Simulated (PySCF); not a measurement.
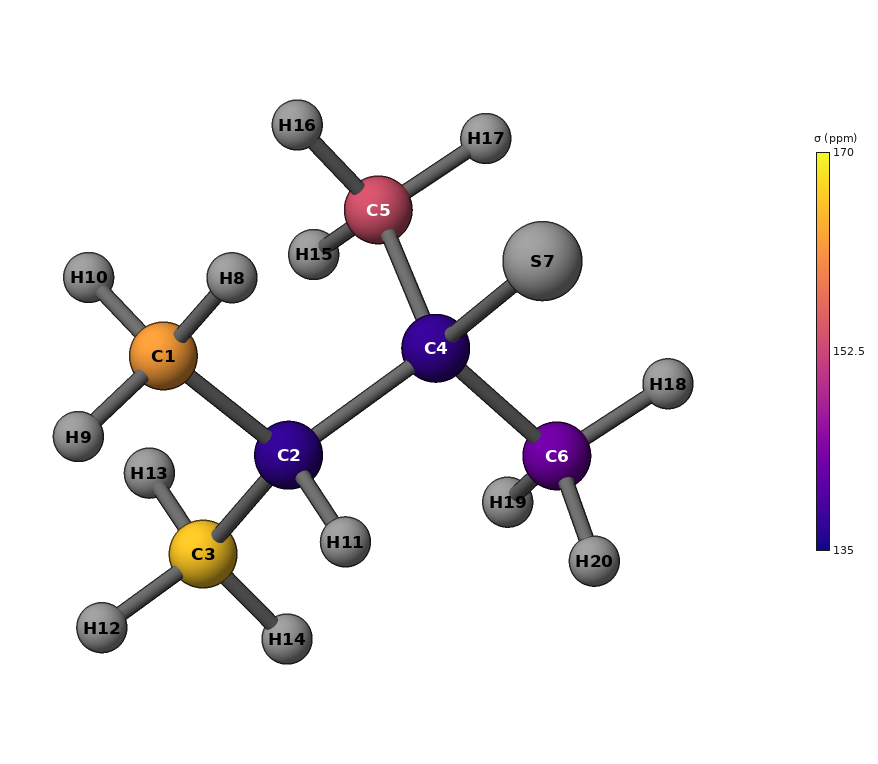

Atoms are coloured by their isotropic NMR shieldings (C only, the others grey). The species has charge −1 and is a spin singlet. Computed geometry: PBE0-D3(BJ)/def2-SVP optimisation. No frequency run is at hand to confirm it as a minimum. Method: GIAO PBE0/pcSseg-1 NMR shielding, non-relativistic, IEF-PCM water (PySCF 2.14.0).

**Which C atom is the most shielded (lowest chemical shift)?**

C3 (165.9 ppm).

**Which C atom is the least shielded (highest chemical shift)?**

C2 (137.6 ppm).

**How wide is the range of C shifts?**

28.3 ppm.

Give the isotropic NMR shieldings of the C atoms atom by atom.

| atom | σ (ppm) |
| --- | --- |
| C1 | 162.3 |
| C2 | 137.6 |
| C3 | 165.9 |
| C4 | 137.9 |
| C5 | 154.1 |
| C6 | 142.9 |

Time and hardware: the PBE0/pcSseg-1 NMR shielding run behind this (20 atoms in its input) took 29 s of wall time on one thread (processor not recorded).
